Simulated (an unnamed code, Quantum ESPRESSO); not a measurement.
# STM maps of antimonene, 1 layer, part 2 of 4

Wanted: constant-height and constant-current maps of antimonene, 1 layer.

Quantum ESPRESSO 7.5; plane-wave DFT, LDA, GBRV ultrasoft pseudopotentials; geometry and cross-check by the unnamed code with PAW datasets.

So far: The starting structure; Relaxation with the unnamed code.

## 3. Self-consistent run

Both faces are alike, so no dipole correction is needed.

Level of this step: plane-wave DFT, LDA, GBRV ultrasoft pseudopotentials (Quantum ESPRESSO 7.5).

scf.in

```
&control
  prefix = 'scf'
  outdir = './out'
  pseudo_dir = './pseudo'
  calculation = 'scf'
  tprnfor = .true.
/
&system
  ibrav = 0
  nat = 2
  ntyp = 1
  ecutwfc = 40
  ecutrho = 200
  occupations = 'smearing'
  smearing = 'gaussian'
  degauss = 0.01
/
&electrons
  conv_thr = 1e-07
  mixing_beta = 0.4
  electron_maxstep = 120
  mixing_mode = 'local-TF'
/
ATOMIC_SPECIES
  Sb  121.7600  sb_lda_v1.4.uspp.F.UPF
CELL_PARAMETERS angstrom
  4.12000000000468 0.00000000000000 0.00000000000000
  -2.06000000000234 3.56802466359594 0.00000000000000
  0.00000000000000 0.00000000000000 17.65000000000000
ATOMIC_POSITIONS crystal
  Sb  0.666666666667 0.333333333333 0.453673291709
  Sb  0.333333333333 0.666666666667 0.546326708291
K_POINTS automatic
  12 12 1 0 0 0
```

Started as:

```sh
OMP_NUM_THREADS=1 mpirun -n 2 pw.x -nk 2 -in scf.in > scf.out
```

The program printed:

```text
Program PWSCF v.7.5 starts
[citation notice left out]

     Parallel version (MPI & OpenMP), running on       2 processor cores
     Number of MPI processes:                 2
     Threads/MPI process:                     1

     MPI processes distributed on     1 nodes
[...]
Current dimensions of program PWSCF are:
     Max number of different atomic species (ntypx) = 10
     Max number of k-points (npk) =  40000
     Max angular momentum in pseudopotentials (lmaxx) =  4
     Message from routine setup:
     using ibrav=0 with symmetry is DISCOURAGED, use correct ibrav instead

     K-points division:     npool     =       2
     Subspace diagonalization in iterative solution of the eigenvalue problem:
     a serial algorithm will be used

     G-vector sticks info
     --------------------
     sticks:   dense  smooth     PW     G-vecs:    dense   smooth      PW
     Sum         847     673    199                83725    59931    9631

     Using Slab Decomposition

     bravais-lattice index     =            0
     lattice parameter (alat)  =       7.7857  a.u.
     unit-cell volume          =    1750.9203 (a.u.)^3
     number of atoms/cell      =            2
     number of atomic types    =            1
     number of electrons       =        30.00
     number of Kohn-Sham states=           19
     kinetic-energy cutoff     =      40.0000  Ry
     charge density cutoff     =     200.0000  Ry
     scf convergence threshold =      1.0E-07
     mixing beta               =       0.4000
     number of iterations used =            8  local-TF  mixing
     Exchange-correlation=  SLA  PZ   NOGX NOGC
                           (   1   1   0   0   0   0   0)

     celldm(1)=   7.785672  celldm(2)=   0.000000  celldm(3)=   0.000000
     celldm(4)=   0.000000  celldm(5)=   0.000000  celldm(6)=   0.000000

     crystal axes: (cart. coord. in units of alat)
               a(1) = (   1.000000   0.000000   0.000000 )
               a(2) = (  -0.500000   0.866025   0.000000 )
               a(3) = (   0.000000   0.000000   4.283981 )

     reciprocal axes: (cart. coord. in units 2 pi/alat)
               b(1) = (  1.000000  0.577350 -0.000000 )
               b(2) = (  0.000000  1.154701  0.000000 )
               b(3) = (  0.000000 -0.000000  0.233428 )

     PseudoPot. # 1 for Sb read from file:
     ./pseudo/sb_lda_v1.4.uspp.F.UPF
     Pseudo is Ultrasoft + core correction, Zval = 15.0
     Generated by new atomic code, or converted to UPF format
     Using radial grid of  891 points,  6 beta functions with:
                l(1) =   0
                l(2) =   0
                l(3) =   1
                l(4) =   1
                l(5) =   2
                l(6) =   2
     Q(r) pseudized with  8 coefficients,  rinner =    1.350   1.350   1.350
                                                       1.350   1.350

     atomic species   valence    mass     pseudopotential
     Sb               15.00   121.76000     Sb( 1.00)

     12 Sym. Ops., with inversion, found

   Cartesian axes

     site n.     atom                  positions (alat units)
         1        Sb     tau(   1) = (   0.5000000   0.2886751   1.9435276  )
         2        Sb     tau(   2) = (  -0.0000000   0.5773503   2.3404530  )

     number of k points=    19  Gaussian smearing, width (Ry)=  0.0100
                       cart. coord. in units 2pi/alat
        k(    1) = (   0.0000000   0.0000000   0.0000000), wk =   0.0138889
        k(    2) = (   0.0000000   0.0962250   0.0000000), wk =   0.0833333
        k(    3) = (   0.0000000   0.1924501   0.0000000), wk =   0.0833333
        k(    4) = (   0.0000000   0.2886751   0.0000000), wk =   0.0833333
        k(    5) = (   0.0000000   0.3849002   0.0000000), wk =   0.0833333
        k(    6) = (   0.0000000   0.4811252   0.0000000), wk =   0.0833333
        k(    7) = (   0.0000000  -0.5773503   0.0000000), wk =   0.0416667
        k(    8) = (   0.0833333   0.1443376   0.0000000), wk =   0.0833333
        k(    9) = (   0.0833333   0.2405626   0.0000000), wk =   0.1666667
        k(   10) = (   0.0833333   0.3367877   0.0000000), wk =   0.1666667
[...]
k(   19) = (   0.3333333   0.5773503   0.0000000), wk =   0.0277778

     Dense  grid:    83725 G-vectors     FFT dimensions: (  36,  36, 160)

     Smooth grid:    59931 G-vectors     FFT dimensions: (  32,  32, 135)

     Initial potential from superposition of free atoms

     starting charge      28.0000, renormalised to      30.0000

     negative rho (up, down):  6.059E-04 0.000E+00
     Starting wfcs are   18 randomized atomic wfcs +    1 random wfcs

     Self-consistent Calculation

     iteration #  1     ecut=    40.00 Ry     beta= 0.40
     Davidson diagonalization with overlap
     ethr =  1.00E-02,  avg # of iterations =  8.3

     negative rho (up, down):  2.452E-02 0.000E+00

     total energy              =    -369.57467063 Ry
     estimated scf accuracy    <       2.29108892 Ry

     iteration #  2     ecut=    40.00 Ry     beta= 0.40
[...]
negative rho (up, down):  9.206E-02 0.000E+00

[...]
total energy              =    -368.89027011 Ry
     estimated scf accuracy    <       1.17429455 Ry

     iteration #  3     ecut=    40.00 Ry     beta= 0.40
[...]
negative rho (up, down):  9.889E-02 0.000E+00

[...]
total energy              =    -369.10926213 Ry
     estimated scf accuracy    <       0.05435976 Ry

     iteration #  4     ecut=    40.00 Ry     beta= 0.40
[...]
negative rho (up, down):  9.413E-02 0.000E+00

[...]
total energy              =    -369.10873689 Ry
     estimated scf accuracy    <       0.01680410 Ry

     iteration #  5     ecut=    40.00 Ry     beta= 0.40
[...]
negative rho (up, down):  5.834E-02 0.000E+00

[...]
total energy              =    -369.10180943 Ry
     estimated scf accuracy    <       0.01039559 Ry

     iteration #  6     ecut=    40.00 Ry     beta= 0.40
[...]
negative rho (up, down):  4.405E-02 0.000E+00

[...]
total energy              =    -369.10088495 Ry
     estimated scf accuracy    <       0.00405700 Ry

     iteration #  7     ecut=    40.00 Ry     beta= 0.40
[...]
negative rho (up, down):  1.564E-02 0.000E+00

[...]
total energy              =    -369.09848734 Ry
     estimated scf accuracy    <       0.00222903 Ry

     iteration #  8     ecut=    40.00 Ry     beta= 0.40
[...]
negative rho (up, down):  7.187E-03 0.000E+00

[...]
total energy              =    -369.09877675 Ry
     estimated scf accuracy    <       0.00056380 Ry

     iteration #  9     ecut=    40.00 Ry     beta= 0.40
[...]
negative rho (up, down):  8.081E-04 0.000E+00

[...]
total energy              =    -369.09862544 Ry
     estimated scf accuracy    <       0.00023584 Ry

     iteration # 10     ecut=    40.00 Ry     beta= 0.40
[...]
negative rho (up, down):  6.008E-04 0.000E+00

[...]
total energy              =    -369.09867341 Ry
     estimated scf accuracy    <       0.00000210 Ry

     iteration # 11     ecut=    40.00 Ry     beta= 0.40
[...]
negative rho (up, down):  3.046E-04 0.000E+00

[...]
total energy              =    -369.09867312 Ry
     estimated scf accuracy    <       0.00000416 Ry

     iteration # 12     ecut=    40.00 Ry     beta= 0.40
[...]
negative rho (up, down):  2.730E-04 0.000E+00

[...]
End of self-consistent calculation

          k = 0.0000 0.0000 0.0000 (  7477 PWs)   bands (ev):

   -30.1928 -30.1928 -30.1176 -30.1176 -30.0782 -30.0109 -30.0109 -29.9787
   -29.9327 -29.9327 -13.0705  -8.1489  -2.3423  -1.7533  -1.7533  -0.2834
     1.0173   2.7565   2.8446

          k = 0.0000 0.0962 0.0000 (  7485 PWs)   bands (ev):

   -30.1923 -30.1892 -30.1171 -30.1154 -30.0772 -30.0124 -30.0110 -29.9797
   -29.9368 -29.9329 -12.9971  -8.1484  -2.4842  -2.3099  -1.9209   0.2399
     0.9039   1.1772   2.8534

          k = 0.0000 0.1925 0.0000 (  7459 PWs)   bands (ev):

   -30.1910 -30.1788 -30.1160 -30.1090 -30.0740 -30.0170 -30.0118 -29.9825
   -29.9486 -29.9336 -12.7794  -8.1800  -3.5386  -2.2938  -2.2468  -0.0253
     1.4645   1.4878   3.0710

          k = 0.0000 0.2887 0.0000 (  7450 PWs)   bands (ev):

   -30.1892 -30.1628 -30.1143 -30.0992 -30.0682 -30.0244 -30.0138 -29.9876
   -29.9655 -29.9345 -12.4263  -8.3441  -4.3514  -2.6904  -2.2832  -0.4455
     1.6599   1.7096   3.3100

          k = 0.0000 0.3849 0.0000 (  7478 PWs)   bands (ev):

   -30.1873 -30.1443 -30.1109 -30.0869 -30.0605 -30.0342 -30.0180 -29.9997
   -29.9795 -29.9354 -11.9614  -8.7414  -4.7414  -3.0139  -2.5790  -0.5102
     1.2946   1.7831   3.7327

          k = 0.0000 0.4811 0.0000 (  7492 PWs)   bands (ev):

   -30.1858 -30.1312 -30.1012 -30.0733 -30.0535 -30.0461 -30.0251 -30.0179
   -29.9845 -29.9361 -11.4549  -9.2874  -4.7626  -3.2206  -3.0001  -0.3061
     0.8777   1.7790   3.5038

[...]
the Fermi energy is    -1.1530 ev

!    total energy              =    -369.09867387 Ry
     estimated scf accuracy    <       0.00000008 Ry
     smearing contrib. (-TS)   =      -0.00000000 Ry
     internal energy E=F+TS    =    -369.09867387 Ry

     The total energy is F=E-TS. E is the sum of the following terms:
     one-electron contribution =    -965.03846848 Ry
     hartree contribution      =     487.02643006 Ry
     xc contribution           =     -86.66028064 Ry
     ewald contribution        =     195.57364518 Ry

     convergence has been achieved in  12 iterations

     negative rho (up, down):  2.730E-04 0.000E+00

     Forces acting on atoms (cartesian axes, Ry/au):

     atom    1 type  1   force =     0.00000000   -0.00000000    0.01708849
     atom    2 type  1   force =     0.00000000    0.00000000   -0.01708849

     Total force =     0.024167     Total SCF correction =     0.000979

[...]
=------------------------------------------------------------------------------=
   JOB DONE.
=------------------------------------------------------------------------------=
```

Numbers from this step:

```
free energy  : -5021.8433 eV
Fermi energy : -1.153 eV
```

## 4. Potential by pp.x

The electrostatic potential (plot_num = 11) is written and averaged over planes.

pot.in

```
&inputpp
  prefix = 'scf'
  outdir = './out'
  filplot = 'pot.dat'
  plot_num = 11
/
```

Started as:

```sh
OMP_NUM_THREADS=1 mpirun -n 2 pp.x -in pot.in > pot.out
```

The program printed:

```text
[banner, memory and clock lines left out]
Program POST-PROC v.7.5 starts

          URL

     ./out/scf.save/

     IMPORTANT: XC functional enforced from input :
     Exchange-correlation= PZ
                           (   1   1   0   0   0   0   0)
     Any further DFT definition will be discarded
     Please, verify this is what you really want

     negative rho (up, down):  2.730E-04 0.000E+00

     Calling punch_plot, plot_num =  11
     Writing data to file  pot.dat
     Message from routine chdens:
     namelist plot not found or invalid, exiting
```

Numbers from this step:

```
slope of the potential above                                          : 1.24e-4 eV/Å
upper vacuum line continued to the top atoms, over the Fermi level    : 4.481 eV
slope of the potential below                                          : -9.73e-5 eV/Å
lower vacuum line continued to the bottom atoms, over the Fermi level : 4.481 eV
vacuum level at the upper face over a Fermi level inside the gap      : 4.481 eV
vacuum level at the lower face over a Fermi level inside the gap      : 4.481 eV
```

Electrostatic potential energy of an electron; zero at the Fermi level, which the smearing puts inside the gap. Table of potential energy, planar mean by z:

| z (Å) | potential energy, planar mean (eV) |
| --- | --- |
| 0 | 4.48 |
| 1 | 4.48 |
| 2 | 4.48 |
| 3 | 4.48 |
| 4 | 4.48 |
| 5 | 4.46 |
| 6 | 4.25 |
| 7 | 1.41 |
| 8 | -10.1 |
| 9 | -5.99 |
| 10 | -7.45 |
| 11 | 3.24 |
| 12 | 4.39 |
| 13 | 4.47 |
| 14 | 4.48 |
| 15 | 4.48 |
| 16 | 4.48 |
| 17 | 4.48 |

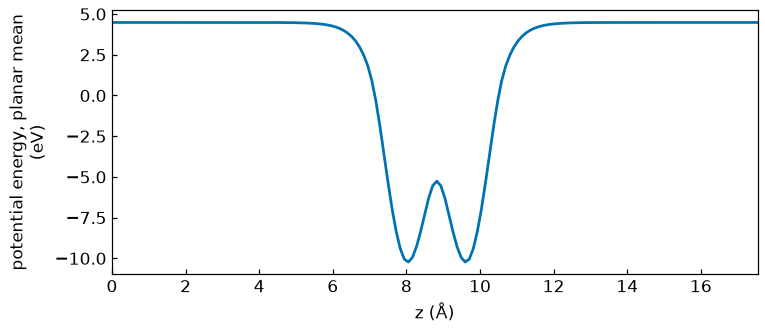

Potential energy, planar mean, plotted against z.

The vacuum is flat to 0.1 meV/Å, so its level is well defined. Inside the slab the curve depends on the local part of the pseudopotentials; only the vacuum level has a meaning of its own.

## 5. Denser mesh at fixed density

An energy window needs more k-points and empty bands than the ground state, and tightly converged tails in the vacuum.

nscf.in is the input of step 3 with these lines changed:

```diff
@@ -1,7 +1,6 @@
 &control
-  prefix = 'scf'
+  prefix = 'nscf'
   outdir = './out'
   pseudo_dir = './pseudo'
-  calculation = 'scf'
-  tprnfor = .true.
+  calculation = 'nscf'
 /
@@ -16,5 +15,6 @@
   degauss = 0.01
+  nbnd = 22
 /
 &electrons
-  conv_thr = 1e-07
+  conv_thr = 1e-09
   mixing_beta = 0.4
@@ -22,2 +22,3 @@
   mixing_mode = 'local-TF'
+  diago_full_acc = .true.
 /
@@ -33,2 +34,2 @@
 K_POINTS automatic
-  12 12 1 0 0 0
+  18 18 1 0 0 0
```

Started as:

```sh
cp -r out/scf.save out/nscf.save
cp out/scf.xml out/nscf.xml
OMP_NUM_THREADS=1 mpirun -n 2 pw.x -nk 1 -in nscf.in > nscf.out
```

The program printed:

```text
[banner, memory and clock lines left out]
Program PWSCF v.7.5 starts
[citation notice left out]

[...]
Message from routine setup:
[...]
bravais-lattice index     =            0
     lattice parameter (alat)  =       7.7857  a.u.
     unit-cell volume          =    1750.9203 (a.u.)^3
     number of atoms/cell      =            2
     number of atomic types    =            1
     number of electrons       =        30.00
     number of Kohn-Sham states=           22
     kinetic-energy cutoff     =      40.0000  Ry
     charge density cutoff     =     200.0000  Ry
     Exchange-correlation=  SLA  PZ   NOGX NOGC
                           (   1   1   0   0   0   0   0)

[...]
PseudoPot. # 1 for Sb read from file:
     ./pseudo/sb_lda_v1.4.uspp.F.UPF
     Pseudo is Ultrasoft + core correction, Zval = 15.0
     Generated by new atomic code, or converted to UPF format
     Using radial grid of  891 points,  6 beta functions with:
                l(1) =   0
                l(2) =   0
                l(3) =   1
                l(4) =   1
                l(5) =   2
                l(6) =   2
     Q(r) pseudized with  8 coefficients,  rinner =    1.350   1.350   1.350
                                                       1.350   1.350

     atomic species   valence    mass     pseudopotential
     Sb               15.00   121.76000     Sb( 1.00)

     12 Sym. Ops., with inversion, found

[...]
number of k points=    37  Gaussian smearing, width (Ry)=  0.0100
[...]
Dense  grid:    83725 G-vectors     FFT dimensions: (  36,  36, 160)

     Smooth grid:    59931 G-vectors     FFT dimensions: (  32,  32, 135)

     The potential is recalculated from file :
     ./out/nscf.save/charge-density

     negative rho (up, down):  2.730E-04 0.000E+00
     Starting wfcs are   18 randomized atomic wfcs +    4 random wfcs

     Band Structure Calculation
     Davidson diagonalization with overlap

     ethr =  3.33E-12,  avg # of iterations = 45.9

     End of band structure calculation

          k = 0.0000 0.0000 0.0000 (  7477 PWs)   bands (ev):

   -30.1967 -30.1967 -30.1216 -30.1216 -30.0821 -30.0149 -30.0149 -29.9827
   -29.9367 -29.9367 -13.0729  -8.1506  -2.3435  -1.7557  -1.7557  -0.2856
     1.0153   1.0153   2.7602   2.8497   3.8479   4.6602

          k = 0.0000 0.0642 0.0000 (  7473 PWs)   bands (ev):

   -30.1965 -30.1951 -30.1214 -30.1206 -30.0816 -30.0155 -30.0149 -29.9831
   -29.9385 -29.9368 -13.0402  -8.1497  -2.3286  -2.1453  -1.8339   0.0414
     0.9277   1.0911   2.8037   2.8887   3.8887   4.6976

[...]
the Fermi energy is    -1.2054 ev
     (compare with:    -1.1530 eV, computed in scf)

[...]
```

Numbers from this step:

| Quantity | Value |
| --- | --- |
| Fermi energy | -1.205 eV |

(Part 2 of 4 ends here.)

[Logs are printed without paths, hosts, clocks, repeated set-up lines and the standing remarks that a program may print on its own settings, such as how far it seeks lower states.]

[Hosts, paths, dates, database ids (printed as entryN), source tags and the programs' standing remarks are cut or masked in the printed files.]

[Maps of the electrostatic potential energy from the unnamed code leave out the sawtooth potential of an applied field or a dipole correction, so their vacuum need not be flat; planar profiles and work functions include it.]
